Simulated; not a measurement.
## Si3C: single-point calculation

System: Si3C (R3m, 4 atoms in the cell).
Method: DFT, r2SCAN, plane waves, PAW, no spin polarisation.

The structure was built on a prototype by a generator. The geometry comes from this level: r2SCAN. Figures and captions count atoms from 1; the log counts them from 0 in places.

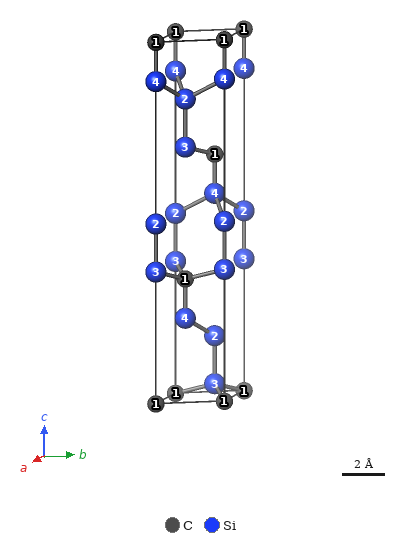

The input geometry (ball-and-stick view of the cell 3 times as large as that of the calculation, set on its symmetry axes, seen slightly off an axis; atoms are numbered from 1 in the order of the input). An atom can appear more than once, as a periodic image. Near neighbours in the periodic cell (some may lie outside the picture): C has 4 Si at 1.91 to 2.04 Å; Si has 4 Si at 2.23 to 2.34 Å; Si has 3 C at 2.04 Å and 1 Si at 2.34 Å; Si has 1 C at 1.91 Å and 3 Si at 2.23 Å.

## Input
```yaml
crystal:
  lattice:
    - [1.69860922, 0.9806924904, 5.8709470658]
    - [-1.69860922, 0.9806924904, 5.8709470658]
    - [0.0, -1.9613849808, 5.8709470658]
  atoms:
    - { symbol: C, position: [0.9989692145, -0.0010307855, -0.0010307855] }
    - { symbol: Si, position: [0.4966194396, 0.4966194396, 0.4966194396] }
    - { symbol: Si, position: [0.363877782, 0.363877782, 0.363877782] }
    - { symbol: Si, position: [0.8905335639, 0.8905335639, 0.8905335639] }
kpoints:
  mp_grid: { grid: [8, 8, 8] }
  band_path:
    path:
      - [0.0, 0.0, 0.0]
      - [-0.5, -0.5, -0.5]
      - [-0.5, -0.1852686012, -0.8147313988]
      - [-0.1852686012, 0.1852686012, -0.5]
      - [0.0, 0.0, -0.5]
      - [0.0, 0.3426343006, -0.3426343006]
      - [-0.3426343006, 0.0, -0.6573656994]
      - [-0.5, 0.0, -0.5]
    npoints: 1
hamiltonian:
  xc: r2scan
scf:
  occupations: { method: fermi_dirac, width: 0.02 }
  n_extra_bands: 5
output:
  forces: true
  stress: true
  eigenvalues: true
```

Run on 2 threads of AMD EPYC (Zen 3), 32 GiB of memory available, shared host.

Run as:
```bash
dft run input.yaml --threads 2 --pin off --max-ram 2211MiB --backend cpu --events-out ev --progress --plain --runs-dir out
```

## What the program printed
```
basis.fft_grid_basis auto: the FFT boxes are laid along the combinations [[1, 0, -1], [0, 1, -1], [0, 0, 1]] of the cell's own vectors, 3.397, 3.397 and 6.190 Å long. The dense box has 25×25×48 points. Along the cell's own vectors, as sized, it would have 48×48×48, 3.69 times as many. Of the 6 symmetry operations that the crystal satisfies within crystal.symmetry.tolerance (time reversal apart; of a slab, those that keep its plane) the dense box along the cell's own vectors carries 6, and the one as laid loses 4 of those. basis.fft_grid_basis: typed keeps the cell's own vectors: state it where this run's energies or levels are differenced outside the engine with another run's, or held beside a run that keeps those vectors.
scf.n_extra_bands = 5 over 8 filled bands (N_el = 16.0): the run solves 13 bands
Engine: dft, x86_64-unknown-linux-gnu
Pseudopotentials: kind: paw
Pseudopotential: C, paw, valence charge 4, recommended cutoff 500 eV (meta_gga), C.paw
Pseudopotential: Si, paw, valence charge 4, recommended cutoff 500 eV (meta_gga), Si.paw
Functional definition: r2SCAN
  parameter k0 = 0.174
  parameter k1 = 0.065
  parameter a1 = 4.9479
  exchange = r2scan_x(k0 = k0, k1 = k1, a1 = a1)
  correlation = r2scan_c
Crystal: 4 atoms, lattice volume = 58.679 Å³
Basis set: ecut = 500 eV, 1491 PW (Γ), FFT grids on a1−a3, a2−a3, a3, exchange–correlation on 100×100×192 points (64 copies of the dense FFT grid, shifted against one another)
Bands: 13, of which v1, the nominal top of the filled ones, is band 8 counted from 1 (7 counted from 0)
Symmetry: 6 space group operations
Space group: R3m (ITA 160), of the structure as read, at distance tolerance 3.9e-5 Å
k-points: 65 of 512 (time reversal used)
Non-local potential: C, projectors of the file, l = 0: 2, l = 1: 2, l = 2: 1
Non-local potential: Si, projectors of the file, l = 0: 2, l = 1: 2, l = 2: 2
PAW form: soft (Blöchl's): semilocal exchange-correlation on the pseudo side does not see the compensation charge
PAW frozen core: C, regenerated for the run's functional (the file was generated under x = pbe(κ = 0.804, μ = 0.2195149727645171), c = pbe(β = 0.06672455060314922))
PAW frozen core: Si, regenerated for the run's functional (the file was generated under x = pbe(κ = 0.804, μ = 0.2195149727645171), c = pbe(β = 0.06672455060314922))
PAW one-centre angular grid: C, 302 points (default); XC on 239 of its mesh's 2573 points in the sphere
PAW one-centre angular grid: Si, 302 points (default); XC on 160 Gauss nodes
Initial density: superposition of atomic densities (neutral atoms: chi_scale 0, normalization atom), corrected by the library's trained network
Initial wavefunctions: pseudopotential atomic-orbital guess
Functional: x = r2scan, c = r2scan; τ floored in thin density (d = 2e-4 eV/Å³)
SCF iter   1: F=—  HF=-2167.607934 eV  |F-HF|=—  |Δ(HF+E_count)|=         —  Δρ=5.83e-3  dr2=2.52e-2  dr2_τ=1.16e-1  ethr=1.77e-3  ⟨swp⟩=6.7  Hψ=6163  notcnv=0
preconditioner: auto → none  [insulator: Δε(μ)=0.108 eV  Ē_g=10.316 eV  σ=0.020 eV  W_gap=0.85  n_scr=10 (ndim 8)  ℏωp=19.4 eV  f_vac=0.000  D(μ)=0.31/eV (n_scr^D=0)  ε∞_Penn≈4.5]
SCF iter   2: F=—  HF=-2167.655118 eV  |F-HF|=—  |Δ(HF+E_count)|=   4.72e-2  Δρ=3.58e-3  dr2=1.26e-2  dr2_τ=7.52e-4  ethr=1.57e-4  ⟨swp⟩=3.3  Hψ=2213  notcnv=0  defer=51
SCF iter   3: F=—  HF=-2167.652940 eV  |F-HF|=—  |Δ(HF+E_count)|=   2.18e-3  Δρ=2.14e-3  dr2=1.92e-3  dr2_τ=4.72e-5  ethr=7.88e-5  ⟨swp⟩=2.8  Hψ=1431  notcnv=0  defer=51
SCF iter   4: F=—  HF=-2167.652896 eV  |F-HF|=—  |Δ(HF+E_count)|=   4.39e-5  Δρ=3.77e-4  dr2=1.36e-4  dr2_τ=1.86e-6  ethr=1.20e-5  ⟨swp⟩=3.0  Hψ=1368  notcnv=0  defer=51
SCF iter   5: F=—  HF=-2167.652881 eV  |F-HF|=—  |Δ(HF+E_count)|=   1.51e-5  Δρ=1.24e-4  dr2=2.11e-5  dr2_τ=2.37e-7  ethr=8.51e-7  ⟨swp⟩=2.0  Hψ=1095  notcnv=0  defer=51
SCF iter   6: F=—  HF=-2167.652878 eV  |F-HF|=—  |Δ(HF+E_count)|=   3.46e-6  Δρ=4.54e-5  dr2=1.02e-6  dr2_τ=1.28e-7  ethr=1.32e-7  ⟨swp⟩=2.1  Hψ=1129  notcnv=0  defer=51
SCF iter   7: F=—  HF=-2167.652878 eV  |F-HF|=—  |Δ(HF+E_count)|=   2.27e-7  Δρ=2.49e-5  dr2=1.79e-7  dr2_τ=4.66e-9  ethr=6.39e-9  ⟨swp⟩=2.6  Hψ=1299  notcnv=0  defer=51
SCF iter   8: F=-2167.652878 eV  HF=-2167.652878 eV  |F-HF|=1.08e-8  |Δ(HF+E_count)|=   1.97e-7  Δρ=6.06e-6  dr2=1.01e-8  dr2_τ=4.89e-10  ethr=6.25e-10  ⟨swp⟩=7.8  Hψ=3840  notcnv=0
SCF 1 converged in 8 iterations: F = -2167.652878 eV  dr2 = 1.01e-8
  greatest PAW one-centre occupation: 0.661 electrons in one spin orbital (limit 2), on the Si atom at site 1 (counted from 0), in its partial waves of l = 0
NSCF: frozen V_eff on 8 k-points
SCF converged after 8 iterations
Free energy (F): -2167.652878 eV
Harris-Foulkes:  -2167.652878 eV  (|F-HF|=1.08e-8)
Internal energy: -2167.652213 eV  (E = F + TS)
E sigma→0 (E₀):  -2167.652546 eV
Entropy (-TS):   -0.000666 eV (-0.166 meV/atom)
Fermi energy:    8.966202 eV
--- Per-component energies (eV) ---
  E_band       = 30.099057
  E_kinetic    = 212.826655
  E_local      = -172.569796  (includes V_loc(G=0)·N_el)
  E_nonlocal   = 100.750016
  E_hartree    = 54.968658
  E_xc         = -203.303959
  E_vxc        = -216.785344  (∫ρ·V_xc dr)
  E_paw        = -1658.935153  (= ΣΔE_a)
  E_vpaw       = -13.568283  (= ΣTr[D̂ρ^β])
  E_aug_tail   = 0.000017  (compensation charges beyond the density's cutoff)
  E_vtau       = 9.508513  (kinetic-family band-sum trace: ∫τ·v_τ [+ j·A + Jᵃ·Aᵃ] dr)
  E_ewald      = -501.134578
  E_core_change = -0.254073  (= ΣΔE_core)
  E_smearing   = -0.000666  (= −TS)
  E_closure    = -0.000000  (closes the sum)
  Σ components = -2167.652878   (vs F -2167.652878, Δ=0.00e0)
--- Forces (eV/Å), atoms counted from 1 ---
  atom   1  C      0.00000000    -0.00000000    -0.00069657
  atom   2  Si     0.00000000     0.00000000     0.00064972
  atom   3  Si     0.00000000     0.00000000    -0.00255410
  atom   4  Si    -0.00000000    -0.00000000     0.00259378
  max |Σ_I F_I| component: 7.17e-6 eV/Å
--- Stress (GPa, compression-positive) ---
       -0.010474       0.000000       0.000000
        0.000000      -0.010474      -0.000000
        0.000000      -0.000000      -0.028780
  P = ⅓ Tr σ = -0.0166 GPa (-0.166 kbar)
--- Band table (eV; the first three rows and the last of 65) ---
  k-point 0: bands = ["-7.1854", "-3.4663", "-0.6861", "5.5299", "5.5299", "7.0566", "9.1017", "9.5961", "9.5961", "11.5933", "12.3959", "12.3959", "13.0776"]
  k-point 1: bands = ["-6.9652", "-3.2519", "-0.4704", "4.3219", "5.2587", "6.8192", "7.9573", "8.9033", "9.9342", "11.5724", "12.4538", "12.8970", "13.0241"]
  k-point 2: bands = ["-6.3330", "-2.6373", "0.0212", "2.4754", "4.7156", "5.2452", "6.2373", "7.8973", "10.3102", "11.0064", "12.6471", "13.4158", "14.0653"]
  k-point 64: bands = ["-6.9328", "-4.5616", "2.1948", "3.4045", "5.5435", "5.5435", "9.3048", "9.3048", "10.1525", "11.7168", "12.8467", "12.8467", "13.8499"]
```

## File bands.tsv
```
# k_distance	band_0	band_1	band_2	band_3	band_4	band_5	band_6	band_7	band_8	band_9	band_10	band_11	band_12
# fermi_ev = 8.966202
# lock_threshold_ev = 1e-6
# [0, 0, 0] at k_distance = 0.000000
# [-0.5, -0.5, -0.5] at k_distance = 0.535108
# [-0.5, -0.1852686012, -0.8147313988] at k_distance = 1.699305
# [-0.1852686012, 0.1852686012, -0.5] at k_distance = 2.075426
# [0, 0, -0.5] at k_distance = 2.760738
# [0, 0.3426343006, -0.3426343006] at k_distance = 3.419741
# [-0.3426343006, 0, -0.6573656994] at k_distance = 3.781423
# [-0.5, 0, -0.5] at k_distance = 4.363521
# levels_relative_to = fermi_ev
# free_energy_ev = -2167.652878
# largest_residual_norms_ev = 5.991e-4 9.550e-4 7.236e-4 3.509e-4 1.090e-3 1.030e-3 1.229e-3 1.093e-3 1.323e-3 1.115e-3 1.077e-3 1.936e-3 1.833e-3
0.000000	-16.151568	-12.432551	-9.652257	-3.436264	-3.436264	-1.909620	0.135490	0.629871	0.629871	2.627109	3.429672	3.429672	4.111419
0.535108	-15.898998	-13.527758	-6.771447	-5.561707	-3.422662	-3.422662	0.338640	0.338640	1.186344	2.750551	3.880522	3.880522	4.883700
1.699305	-13.419751	-10.096443	-8.741319	-8.363217	-6.679181	-5.518863	-4.529415	-3.624106	1.076616	1.421416	4.348170	5.427922	5.867013
2.075426	-13.419751	-10.096443	-8.741319	-8.363217	-6.679181	-5.518863	-4.529415	-3.624106	1.076616	1.421416	4.348170	5.427922	5.867013
2.760738	-13.811289	-10.894201	-8.833322	-7.602547	-5.780996	-5.135916	-4.855465	-1.983781	0.781024	1.889259	2.877767	5.224148	5.563936
3.419741	-13.405599	-10.105158	-8.552198	-8.432658	-6.842234	-5.446901	-4.689347	-3.635100	0.823612	2.369663	3.496768	5.297516	6.448826
3.781423	-13.405599	-10.105158	-8.552198	-8.432658	-6.842234	-5.446901	-4.689347	-3.635100	0.823612	2.369663	3.496768	5.297516	6.448826
4.363521	-13.811515	-10.101948	-9.672890	-8.812305	-4.972898	-4.936939	-2.788717	-1.507960	-0.630006	0.707150	2.057902	3.500960	3.737621
```

## Key numbers

```json
{"quantity": "outcome", "value": "converged"}
{"quantity": "space group (tolerance 0.01 Å)", "value": "R3m (160)"}
{"quantity": "electrons treated", "value": "16"}
{"quantity": "free energy", "value": "−2167.6529 eV"}
{"quantity": "Fermi energy", "value": "8.966 eV"}
{"quantity": "band gap", "value": "none (metallic)"}
{"quantity": "pressure", "value": "−0.02 GPa"}
{"quantity": "largest force (length of the vector)", "value": "0.003 eV/Å"}
{"quantity": "wall time", "value": "13 s (CPU time 25 s)"}
{"quantity": "peak memory", "value": "0.51 GiB"}
```
